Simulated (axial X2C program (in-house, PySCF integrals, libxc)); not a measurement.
## Relativistic diatomic calculation, with input and output: BrS⁺

BrS⁺, single determinant with Ω = 0 (not the lowest found). Computed at this level: PBE0, two-component X2C with atomic mean-field Coulomb and Gaunt terms, Br dyall-cv3z, S dyall-av3z (cores contracted) (axial X2C program (in-house, PySCF integrals, libxc)).

Input:
```
{"zs": [35, 16], "q": 1, "bas": ["dyall-cv3z", "dyall-av3z"], "levels": ["PBE0", "HF", "r2SCAN0"], "cc": true, "r0": 2.17, "thr": -2.0, "nmax": 90, "npts": 10, "nst": 2, "ntry": 6}
```

The line is the task of a batch: nuclear charges, charge, bases, the levels to run, a first guess of the distance and further settings. This report covers PBE0 with spin-orbit coupling. The log is that of the reference distance 2.038 Å, started from orbitals converged before.

Launched within a batch (the task file carries these settings):
```bash
python <driver script> task.json out
```

The program's output:
```
two-component X2C + atomic mean field  PBE0
basis functions 164  fitting functions 893  grid points 5077
iter        total energy     max residual
   1      -3003.859627056     6.06e-05
   2      -3003.859627056     5.04e-06
converged
one-electron -4446.31744098  Coulomb 1416.05220557  exact exchange -28.96789725  xc functional -88.97995421  nuclear repulsion 145.40688818  atomic mean-field constant -1.05342837
```

The points of the curve:

| R (Å) | E (hartree) | dipole (D; origin at the first atom, positive when the second is positive) | highest filled (eV) | lowest empty (eV) |
| --- | --- | --- | --- | --- |
| 1.916 | −3003.852654 | 3.91 | −14.56 | −12.14 |
| 1.977 | −3003.858482 | 4.17 | −14.69 | −12.28 |
| 2.038 | −3003.859627 | 4.43 | −14.82 | −12.41 |
| 2.109 | −3003.856583 | 4.74 | −14.95 | −12.54 |
| 2.181 | −3003.850153 | 5.05 | −15.07 | −12.67 |

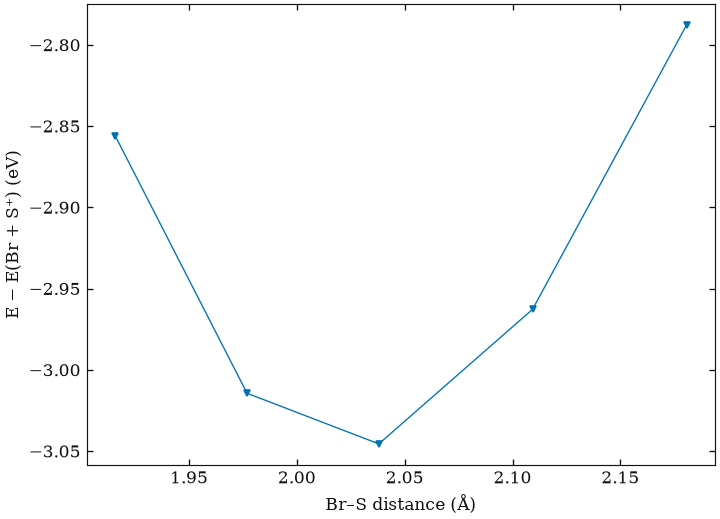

**Figure 1.** Energy at 5 bond lengths, for one set of occupations held fixed; the line joins the points. A polynomial of degree 3 through 5 points gives rₑ = 2.025 Å, ωₑ = 569.2 cm⁻¹ and Bₑ = 0.1807 cm⁻¹. The minimum lies 3.05 eV below Br + S⁺, each computed as one determinant at the same level.

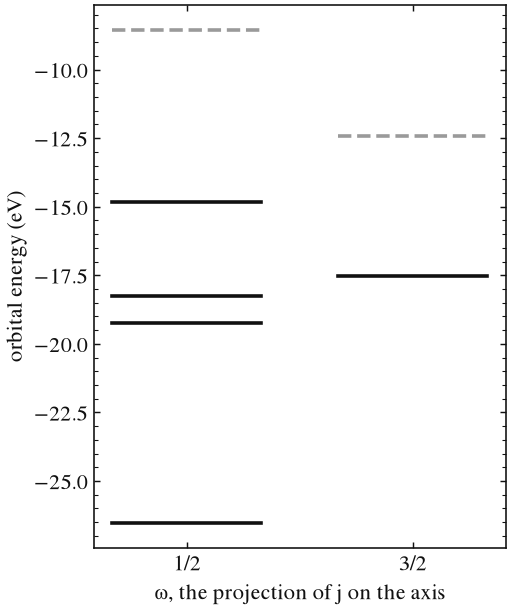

**Figure 2.** Orbital energies near the frontier at 2.04 Å, filled (solid) and empty (dashed); the Kramers partners at −ω are degenerate and not drawn. The highest filled spinor (1/2; 62 % S p, 30 % Br p) lies at −14.82 eV, the lowest empty one (3/2; 63 % S p, 28 % Br p) at −12.41 eV.

Key numbers:

- outcome: converged
- bond length rₑ: 2.025 Å
- ωₑ: 569.2 cm⁻¹
- energy at the minimum: −3003.85971 hartree
- depth below the fragments: 3.05 eV
- hardware: 1 thread of AMD EPYC (Zen 3), 192 GiB of memory available, shared host
- wall time: 4.1 s
- peak memory: 0.72 GiB

Notes:

Limits: 5 of the 10 points asked for were kept.
